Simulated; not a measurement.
**Molecular dynamics of Si3N3H13 (part 3 of 4)**

The same run, continued: Si3N3H13; RKS PBE/def2-SVP. It belongs to a series of runs on one base structure; here: dynamics from the highest image of the converged band.

Geometry of the input (Å):
```
Si 0.2057  -0.3089  0.0522
Si -0.3499  0.5395  2.9485
H  -1.8691  0.4688  3.0728
H  0.1079  0.5429  4.4052
H  -0.1409  2.0017  2.5522
H  1.5214  0.4094  0.0646
N  -1.0767  0.8611  -0.1497
H  -2.0253  0.4781  -0.2299
H  -1.0840  1.6314  0.5306
N  -0.1925  -1.3534  -1.2932
H  0.3587  -2.1828  -1.5214
H  -0.5319  -0.8982  -2.1445
N  0.7717  -1.8731  1.1592
H  0.0797  -2.6359  1.0739
Si 2.5119  -2.3966  1.0634
H  2.6689  -3.7301  1.7322
H  2.8959  -2.4872  -0.3845
H  3.3031  -1.3408  1.7674
H  0.5157  -1.2832  2.0575
```

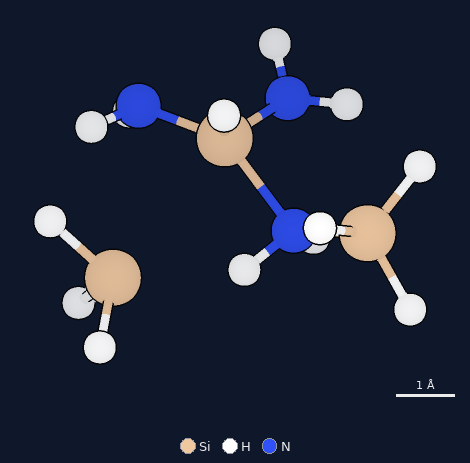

Fig. 1: The geometry at step 67 of the log (ball-and-stick view, seen at a tilt).

Trajectory as extended XYZ, continued
```
19
Properties=species:S:1:pos:R:3:forces:R:3 step=8 time_fs=4.0 energy=-28285.47608 temperature=62.7
Si    0.2130   -0.3055    0.0570   -0.3591  -0.3969  -0.3885
Si   -0.3555    0.5399    2.9552    0.2333   0.3204  -0.1584
H    -1.8577    0.4356    3.1211   -0.1760   0.0223  -0.0509
H     0.1083    0.5767    4.3996    0.0874  -0.0482   0.1286
H    -0.1568    2.0302    2.5591   -0.0942  -0.3515   0.0430
H     1.5487    0.3362    0.0456    0.1806   0.3011   0.0231
N    -1.0723    0.8679   -0.1522   -0.5873  -0.2849   0.0017
H    -2.0377    0.4824   -0.2043    0.5700   0.0530  -0.0956
H    -1.1153    1.6406    0.5197    0.2087   0.1166   0.1178
N    -0.1918   -1.3671   -1.2897   -0.3230   0.5627  -0.0093
H     0.3550   -2.1914   -1.5124    0.2172  -0.2839  -0.0209
H    -0.5443   -0.9328   -2.1525    0.0694  -0.0320   0.2024
N     0.7648   -1.8723    1.1354   -0.0170   0.0243   0.5824
H     0.0809   -2.6500    1.0600    0.1136   0.1643  -0.0017
Si    2.5091   -2.3941    1.0614    0.5423   0.2434   0.5575
H     2.6641   -3.7381    1.7595   -0.0612   0.3570  -0.1070
H     2.9163   -2.5356   -0.3669   -0.0144   0.0077  -0.1738
H     3.3778   -1.2953    1.7364   -0.6091  -0.6353  -0.3239
H     0.5155   -1.2766    2.0626    0.0187  -0.1400  -0.3265
19
Properties=species:S:1:pos:R:3:forces:R:3 step=17 time_fs=8.5 energy=-28285.47562 temperature=62.3
Si    0.2193   -0.3038    0.0599   -0.1455  -0.1555  -0.6293
Si   -0.3605    0.5422    2.9620    0.0632  -0.0034   0.0773
H    -1.8701    0.4028    3.1658    0.0377   0.0539  -0.1060
H     0.1229    0.6054    4.4115    0.0568  -0.0992  -0.0395
H    -0.1904    2.0097    2.5721   -0.0860   0.0160  -0.0630
H     1.6001    0.3023    0.0283   -0.2497   0.2005   0.0346
N    -1.0710    0.8742   -0.1541    0.6312   0.2980   0.2504
H    -2.0027    0.4776   -0.1940   -0.5286  -0.3392  -0.1512
H    -1.1138    1.6585    0.5175    0.2136  -0.1908  -0.1096
N    -0.1931   -1.3781   -1.2849    0.2681  -0.2333   0.2405
H     0.3694   -2.2210   -1.4992   -0.2832   0.4827   0.1563
H    -0.5533   -0.9687   -2.1453   -0.0526   0.1474  -0.1527
N     0.7579   -1.8706    1.1156    0.4921   0.0497   0.4822
H     0.0906   -2.6492    1.0426   -0.1891  -0.1213  -0.0488
Si    2.5089   -2.3901    1.0619    0.0441  -0.2250  -0.4255
H     2.6488   -3.6947    1.7768   -0.0308  -0.0498   0.1276
H     2.9337   -2.5881   -0.3714   -0.1592   0.0399   0.0528
H     3.3683   -1.3370    1.6565   -0.0463   0.1938   0.2076
H     0.5179   -1.2921    2.0207   -0.0359  -0.0645   0.0963
19
Properties=species:S:1:pos:R:3:forces:R:3 step=25 time_fs=12.5 energy=-28285.41801 temperature=36.5
Si    0.2239   -0.3034    0.0589   -0.1473   0.0347  -0.6928
Si   -0.3645    0.5442    2.9683   -0.0371  -0.3446   0.2203
H    -1.8779    0.3817    3.1892    0.1585   0.0546  -0.1031
H     0.1452    0.6157    4.4176    0.0020  -0.0989  -0.1547
H    -0.2341    1.9913    2.5744   -0.0412   0.3592  -0.1362
H     1.6127    0.3064    0.0183   -0.3559   0.1250   0.0311
N    -1.0653    0.8810   -0.1539   -0.4100  -0.9391  -0.3520
H    -2.0158    0.4383   -0.2059    0.7871   0.4763   0.0563
H    -1.0809    1.6557    0.5083   -0.0585   0.2054   0.2786
N    -0.1931   -1.3879   -1.2783   -0.7070   1.1983   0.0817
H     0.3586   -2.2031   -1.4703    0.4808  -0.7069  -0.1848
H    -0.5646   -0.9826   -2.1511    0.1685  -0.0809   0.3174
N     0.7565   -1.8693    1.1035    0.2261  -0.5413   0.2144
H     0.0802   -2.6562    1.0205    0.1577   0.2563  -0.0315
Si    2.5091   -2.3877    1.0603   -0.4028  -0.6278  -0.8263
H     2.6301   -3.6589    1.8098    0.0179  -0.2706   0.2319
H     2.9258   -2.6288   -0.3710   -0.1723   0.0444   0.0914
H     3.3481   -1.3499    1.6133    0.4042   0.7716   0.4961
H     0.5144   -1.3154    1.9964   -0.0707   0.0842   0.4621
19
Properties=species:S:1:pos:R:3:forces:R:3 step=33 time_fs=16.5 energy=-28285.45358 temperature=52.6
Si    0.2275   -0.3029    0.0542   -0.3946  -0.0100  -0.5167
Si   -0.3686    0.5447    2.9757    0.1403  -0.0323  -0.0895
H    -1.8658    0.3685    3.1977   -0.0362   0.0094  -0.0307
H     0.1687    0.6118    4.4037    0.0091  -0.0322  -0.0090
H    -0.2844    2.0169    2.5589   -0.0125  -0.0392  -0.0018
H     1.5776    0.3319    0.0133    0.0368   0.2078   0.0341
N    -1.0606    0.8807   -0.1559    1.4007   0.3402   0.2596
H    -1.9630    0.4455   -0.2137   -1.0416  -0.2292   0.0016
H    -1.0544    1.6647    0.5240   -0.1555  -0.3878  -0.2438
N    -0.1976   -1.3891   -1.2702    0.6125  -0.7403   0.3290
H     0.3851   -2.2393   -1.4576   -0.5920   0.8463   0.1119
H    -0.5597   -0.9990   -2.1317   -0.1079   0.2038  -0.4173
N     0.7581   -1.8723    1.0949    0.3481   0.2475   0.8360
H     0.0818   -2.6386    0.9921   -0.1604  -0.1935  -0.0889
Si    2.5077   -2.3882    1.0550    0.2463   0.0164   0.3665
H     2.6138   -3.6547    1.8720    0.0451   0.1710  -0.0855
H     2.8940   -2.6633   -0.3606   -0.0105   0.0076  -0.1389
H     3.3698   -1.2710    1.6319   -0.3910  -0.3288  -0.1360
H     0.5030   -1.3307    2.0269    0.0634  -0.0567  -0.1805
19
Properties=species:S:1:pos:R:3:forces:R:3 step=42 time_fs=21.0 energy=-28285.45140 temperature=51.7
Si    0.2291   -0.3024    0.0457   -0.3242   0.0744  -0.1666
Si   -0.3723    0.5450    2.9832    0.2090   0.2200  -0.4363
H    -1.8593    0.3549    3.2025   -0.1613  -0.0374   0.0556
H     0.1969    0.6020    4.3880    0.0082   0.0430   0.1484
H    -0.3424    2.0374    2.5422    0.0494  -0.3478   0.1381
H     1.5431    0.3957    0.0133    0.1718   0.0801   0.0084
N    -1.0439    0.8801   -0.1571   -0.7662  -0.8911  -0.4200
H    -2.0007    0.4513   -0.2175    0.7928   0.4864   0.0706
H    -1.0504    1.6357    0.5240   -0.0676   0.3126   0.3229
N    -0.1994   -1.3937   -1.2587   -0.8400   1.1655  -0.3449
H     0.3585   -2.2016   -1.4383    0.6038  -0.9273  -0.2594
H    -0.5581   -0.9969   -2.1439    0.1769  -0.1156   0.4060
N     0.7634   -1.8739    1.0953   -0.1789  -0.0220   0.6472
H     0.0704   -2.6361    0.9475    0.2183   0.1702   0.0373
Si    2.5075   -2.3890    1.0511    0.2762   0.1002   0.6191
H     2.6044   -3.6235    1.9278    0.1027   0.2119  -0.2181
H     2.8557   -2.7001   -0.3697    0.0663   0.0219  -0.0497
H     3.3341   -1.2306    1.6335   -0.3923  -0.5116  -0.3032
H     0.4996   -1.3557    2.0354    0.0550  -0.0334  -0.2553
19
Properties=species:S:1:pos:R:3:forces:R:3 step=50 time_fs=25.0 energy=-28285.44170 temperature=47.1
Si    0.2289   -0.3013    0.0371    0.2384   0.4088   0.2562
Si   -0.3745    0.5463    2.9877    0.0155  -0.1818  -0.2366
H    -1.8746    0.3377    3.2144    0.0797  -0.0283   0.0638
H     0.2220    0.5993    4.3936   -0.0906   0.0658   0.0042
H    -0.3866    2.0091    2.5465    0.0880   0.0549   0.0594
H     1.5348    0.4635    0.0148   -0.1213  -0.2666  -0.0166
N    -1.0332    0.8733   -0.1609    0.1515   0.7395   0.3455
H    -1.9734    0.5049   -0.2147   -0.6420  -0.3297  -0.1476
H    -1.0558    1.6313    0.5499    0.1828  -0.2921  -0.3107
N    -0.2060   -1.3910   -1.2513    0.6443  -1.0792  -0.1326
H     0.3778   -2.2372   -1.4457   -0.5293   0.7705   0.1348
H    -0.5407   -1.0002   -2.1228   -0.1858   0.2479  -0.4419
N     0.7672   -1.8749    1.1028    0.1038  -0.0480  -0.1850
H     0.0813   -2.6208    0.9114   -0.0561  -0.0983   0.0703
Si    2.5085   -2.3893    1.0507   -0.4513  -0.5146  -0.3130
H     2.6126   -3.5678    1.9474    0.1621  -0.2913   0.0571
H     2.8310   -2.7289   -0.3849    0.0410   0.0688   0.2004
H     3.2487   -1.2615    1.5942    0.4793   0.5964   0.1756
H     0.5036   -1.3809    2.0112   -0.1101   0.1773   0.4166
19
Properties=species:S:1:pos:R:3:forces:R:3 step=58 time_fs=29.0 energy=-28285.43785 temperature=45.2
Si    0.2297   -0.2983    0.0298    0.3164   0.2094   0.4278
Si   -0.3765    0.5466    2.9909   -0.0542  -0.5479   0.0420
H    -1.8796    0.3161    3.2357    0.1979  -0.0150   0.0410
H     0.2339    0.6065    4.4002   -0.1422   0.0645  -0.1139
H    -0.4177    1.9886    2.5593    0.0928   0.3852  -0.0499
H     1.5136    0.4948    0.0140   -0.0245  -0.3006  -0.0275
N    -1.0238    0.8717   -0.1624   -1.0093   0.0565  -0.1797
H    -1.9982    0.5287   -0.2301    0.3693  -0.0427  -0.0925
H    -1.0374    1.6042    0.5486    0.1653   0.3140   0.1807
N    -0.2090   -1.3951   -1.2468   -0.5217   0.5879  -0.7553
H     0.3520   -2.2081   -1.4443    0.3937  -0.5719  -0.1610
H    -0.5389   -0.9802   -2.1353    0.0958  -0.1394   0.3917
N     0.7717   -1.8762    1.1094   -0.1071   0.1182  -0.0053
H     0.0878   -2.6160    0.8865   -0.0749  -0.0905   0.1407
Si    2.5075   -2.3921    1.0493   -0.3089  -0.1963   0.0081
H     2.6447   -3.5491    1.9716    0.1494  -0.2665   0.0367
H     2.8138   -2.7484   -0.3752    0.0962   0.0293   0.0419
H     3.2226   -1.2209    1.5726    0.4005   0.3542   0.0532
H     0.4945   -1.3845    2.0337   -0.0348   0.0516   0.0214
19
Properties=species:S:1:pos:R:3:forces:R:3 step=67 time_fs=33.5 energy=-28285.42594 temperature=39.9
Si    0.2323   -0.2939    0.0243   -0.0835  -0.2416   0.3736
Si   -0.3790    0.5439    2.9945    0.1024  -0.0730  -0.1715
H    -1.8556    0.2888    3.2673   -0.0557  -0.0211   0.0279
H     0.2242    0.6261    4.3917   -0.0250   0.0487   0.0481
H    -0.4361    2.0208    2.5682    0.0716  -0.0940   0.0358
H     1.4931    0.4814    0.0085    0.3812  -0.0382  -0.0178
N    -1.0240    0.8724   -0.1652   -0.2198   0.5698   0.2553
H    -1.9861    0.5411   -0.2624   -0.1318  -0.0786   0.0141
H    -0.9908    1.6105    0.5612   -0.1051  -0.1294  -0.2779
N    -0.2160   -1.3964   -1.2498    0.5004  -0.7183  -0.1572
H     0.3624   -2.2317   -1.4615   -0.3311   0.5097   0.0841
H    -0.5319   -0.9687   -2.1135   -0.1802   0.1501  -0.4164
N     0.7747   -1.8765    1.1170   -0.4554   0.0755   0.2910
H     0.0879   -2.6204    0.8854    0.0830   0.0994   0.1912
Si    2.5049   -2.3960    1.0483    0.4828   0.5723   0.9411
H     2.7055   -3.5662    1.9982    0.0142   0.2335  -0.2860
H     2.8121   -2.7658   -0.3599    0.1087  -0.0209  -0.1746
H     3.2533   -1.1319    1.5510   -0.2710  -0.7925  -0.3548
H     0.4799   -1.3790    2.0594    0.1141  -0.0515  -0.4060
19
Properties=species:S:1:pos:R:3:forces:R:3 step=75 time_fs=37.5 energy=-28285.47246 temperature=60.8
Si    0.2344   -0.2910    0.0215   -0.1036  -0.1782   0.1873
Si   -0.3807    0.5408    2.9968    0.1617   0.2744  -0.3085
H    -1.8400    0.2614    3.2996   -0.1777  -0.0067  -0.0108
H     0.2105    0.6511    4.3899    0.0784   0.0004   0.1352
H    -0.4411    2.0408    2.5804    0.0162  -0.3519   0.0691
H     1.5259    0.4572    0.0004    0.1389  -0.0947  -0.0176
N    -1.0278    0.8779   -0.1661    0.2725   0.1624  -0.0761
H    -1.9825    0.5429   -0.2899   -0.2415  -0.0061   0.1010
H    -0.9645    1.6142    0.5465   -0.2963   0.1247  -0.0104
N    -0.2196   -1.4013   -1.2559   -0.1054   0.3352  -0.4407
H     0.3509   -2.2187   -1.4747    0.0704  -0.0623  -0.0706
H    -0.5422   -0.9498   -2.1260    0.0725  -0.2027   0.2183
N     0.7730   -1.8759    1.1263    0.0454  -0.0051  -0.2004
H     0.0940   -2.6162    0.9128   -0.2353  -0.2134   0.0503
Si    2.5049   -2.3967    1.0520    0.4097   0.2082   0.2267
H     2.7635   -3.5541    1.9836   -0.0596   0.1039  -0.1067
H     2.8258   -2.7828   -0.3673   -0.0547   0.0423   0.0802
H     3.2510   -1.1563    1.4840   -0.0113  -0.2847  -0.0778
H     0.4817   -1.3786    2.0316    0.0198   0.1545   0.2516
19
Properties=species:S:1:pos:R:3:forces:R:3 step=83 time_fs=41.5 energy=-28285.45155 temperature=51.5
Si    0.2361   -0.2891    0.0198    0.0879  -0.2114   0.0059
Si   -0.3816    0.5390    2.9976    0.0408  -0.0488   0.0948
H    -1.8465    0.2337    3.3294    0.0458   0.0562  -0.1072
H     0.2069    0.6758    4.4047    0.0404  -0.0712  -0.0568
H    -0.4438    2.0153    2.6009   -0.0463   0.0061  -0.0699
H     1.5776    0.4184   -0.0103   -0.2869  -0.1672  -0.0092
N    -1.0297    0.8853   -0.1678   -0.3723  -0.2259  -0.2642
H    -2.0037    0.5461   -0.3012    0.5822   0.2310   0.1943
H    -0.9802    1.6348    0.5283   -0.2469   0.1470   0.0785
N    -0.2237   -1.4034   -1.2656   -0.0557   0.4456   0.0670
H     0.3484   -2.2120   -1.4974    0.1698  -0.1807  -0.0414
H    -0.5487   -0.9517   -2.1239   -0.0564  -0.0105  -0.0970
N     0.7707   -1.8759    1.1339   -0.2542  -0.4049  -0.2050
H     0.0771   -2.6310    0.9516    0.1639   0.2115   0.1052
Si    2.5068   -2.3966    1.0568   -0.2206  -0.4786  -0.6917
H     2.8137   -3.5301    1.9558   -0.0543  -0.2798   0.2743
H     2.8322   -2.7944   -0.3655   -0.1509   0.0371   0.1375
H     3.2533   -1.2134    1.4078    0.5830   0.8192   0.3385
H     0.4881   -1.3576    2.0327    0.0307   0.1256   0.2463
19
Properties=species:S:1:pos:R:3:forces:R:3 step=92 time_fs=46.0 energy=-28285.46325 temperature=56.8
Si    0.2382   -0.2886    0.0179   -0.2768  -0.4853  -0.1357
Si   -0.3823    0.5364    2.9993    0.0378  -0.3581   0.3643
H    -1.8466    0.2124    3.3437    0.1296   0.0711  -0.1462
H     0.2099    0.6908    4.4113    0.0048  -0.1074  -0.1562
H    -0.4549    1.9908    2.6102   -0.0702   0.3272  -0.1822
H     1.5924    0.3506   -0.0235   -0.0970   0.1093   0.0157
N    -1.0327    0.8930   -0.1715    0.7319   0.4857   0.2643
H    -1.9817    0.5681   -0.2895   -0.6053  -0.3611  -0.1172
H    -1.0370    1.6701    0.5103    0.0765  -0.2206  -0.1512
N    -0.2281   -1.4014   -1.2761    0.2675   0.0247  -0.1103
H     0.3606   -2.2154   -1.5235   -0.2294   0.3843   0.1818
H    -0.5654   -0.9563   -2.1377    0.0046  -0.0323   0.0598
N     0.7660   -1.8793    1.1411    0.1750   0.3985   0.5735
H     0.0724   -2.6266    1.0100   -0.1583  -0.1768  -0.0229
Si    2.5084   -2.3984    1.0587    0.3907   0.3285  -0.0576
H     2.8574   -3.5418    1.9653   -0.1807   0.0450   0.0904
H     2.8146   -2.8029   -0.3460   -0.0837  -0.0678  -0.1764
H     3.3348   -1.1703    1.3713   -0.2198  -0.2425   0.0894
H     0.5027   -1.3163    2.0644    0.1028  -0.1224  -0.3834
19
Properties=species:S:1:pos:R:3:forces:R:3 step=100 time_fs=50.0 energy=-28285.42328 temperature=38.8
Si    0.2385   -0.2908    0.0155   -0.7538  -0.4958  -0.1679
Si   -0.3827    0.5325    3.0025    0.1814   0.1675  -0.0930
H    -1.8299    0.2039    3.3343   -0.1134  -0.0010  -0.0639
H     0.2147    0.6876    4.3958    0.0657  -0.0700   0.0459
H    -0.4754    2.0110    2.5929   -0.0285  -0.1058  -0.0248
H     1.5899    0.3054   -0.0333    0.2164   0.3084   0.0096
N    -1.0303    0.9033   -0.1733   -0.7872  -0.6419  -0.4426
H    -2.0103    0.5491   -0.2898    0.8923   0.1100   0.0025
H    -1.0801    1.6801    0.4816    0.2236   0.2672   0.3718
N    -0.2299   -1.3980   -1.2857   -0.4602   1.0317   0.1474
H     0.3530   -2.1821   -1.5260    0.4618  -0.6167  -0.1007
H    -0.5829   -0.9612   -2.1489    0.0595  -0.0416   0.2166
N     0.7629   -1.8794    1.1528    0.1654  -0.0251   0.1713
H     0.0569   -2.6356    1.0618    0.1497   0.1363   0.0070
Si    2.5117   -2.3987    1.0597    0.6622   0.4247   0.1775
H     2.8686   -3.5489    1.9901   -0.2469   0.3115  -0.1381
H     2.7841   -2.8193   -0.3502   -0.0595  -0.0549  -0.1073
H     3.3847   -1.1523    1.3580   -0.5878  -0.6758  -0.0255
H     0.5296   -1.2943    2.0461   -0.0406  -0.0287   0.0141
19
Properties=species:S:1:pos:R:3:forces:R:3 step=108 time_fs=54.0 energy=-28285.44349 temperature=48.0
Si    0.2351   -0.2955    0.0122   -0.4090  -0.0626  -0.0750
Si   -0.3821    0.5294    3.0053    0.1723   0.4246  -0.4012
H    -1.8279    0.1958    3.3148   -0.1652  -0.0344   0.0078
H     0.2287    0.6740    4.3861    0.0565  -0.0166   0.1503
H    -0.5000    2.0183    2.5712    0.0300  -0.3274   0.1046
H     1.6106    0.3020   -0.0412   -0.1219   0.1318   0.0305
N    -1.0326    0.9095   -0.1779    0.9349   0.4736   0.3039
H    -1.9574    0.5298   -0.2951   -0.8228  -0.3672  -0.1621
H    -1.0898    1.7062    0.4885    0.2253  -0.5297  -0.2351
N    -0.2340   -1.3869   -1.2935    0.7391  -0.6872   0.3601
H     0.3826   -2.1984   -1.5318   -0.5798   0.7219   0.2298
H    -0.5968   -0.9664   -2.1426   -0.1173   0.2124  -0.3491
N     0.7621   -1.8792    1.1663    0.4750  -0.0046  -0.2331
H     0.0563   -2.6320    1.1132    0.0239  -0.0075  -0.0308
Si    2.5180   -2.3971    1.0611   -0.2673  -0.3577  -0.4932
H     2.8447   -3.5168    1.9998   -0.1098  -0.0339   0.0585
H     2.7445   -2.8431   -0.3677   -0.0328   0.0261   0.1887
H     3.3587   -1.2186    1.3447    0.1003   0.3298   0.1549
H     0.5508   -1.2754    2.0305   -0.1315   0.1085   0.3906
19
Properties=species:S:1:pos:R:3:forces:R:3 step=117 time_fs=58.5 energy=-28285.43426 temperature=43.8
Si    0.2287   -0.3012    0.0080   -0.0367   0.1238   0.0612
Si   -0.3804    0.5281    3.0062   -0.0083  -0.1067  -0.0602
H    -1.8485    0.1819    3.2935    0.1432   0.0103   0.0179
H     0.2515    0.6554    4.3965   -0.1057   0.0162  -0.0633
H    -0.5225    1.9781    2.5627    0.0565   0.1147   0.0271
H     1.6116    0.3213   -0.0442   -0.3268  -0.0323   0.0557
N    -1.0282    0.9175   -0.1822   -0.3178  -1.3020  -0.6781
H    -1.9683    0.4764   -0.3181    0.6402   0.5488   0.1862
H    -1.0671    1.6783    0.4853   -0.0963   0.3311   0.4775
N    -0.2337   -1.3775   -1.2990   -0.7199   1.0653   0.0054
H     0.3602   -2.1528   -1.5160    0.5308  -0.8545  -0.2719
H    -0.6175   -0.9515   -2.1608    0.2410  -0.1583   0.4080
N     0.7670   -1.8781    1.1797    0.3116   0.4888   0.1762
H     0.0595   -2.6305    1.1653    0.0338  -0.0319  -0.0765
Si    2.5233   -2.3975    1.0598   -0.8471  -0.4308  -0.4626
H     2.7991   -3.4887    2.0226    0.0396  -0.2838   0.1848
H     2.6967   -2.8667   -0.3591    0.1229   0.0015   0.0622
H     3.3480   -1.2346    1.3570    0.3620   0.6186   0.1407
H     0.5545   -1.2426    2.0647   -0.0229  -0.1187  -0.1904
```

Timing: the PBE/def2-SVP dynamics run behind this (19 atoms in its input) took 12 min of wall time on 4 threads of Intel Xeon Platinum 8259CL (Skylake/Cascade Lake), with a peak memory of 0.28 GiB. Launch command: `dft run input.yaml --threads 4 --pin off --max-ram 5120MiB --backend cpu --events-out ev --progress --plain --runs-dir out`. The host was shared with other jobs. The program was a development build.
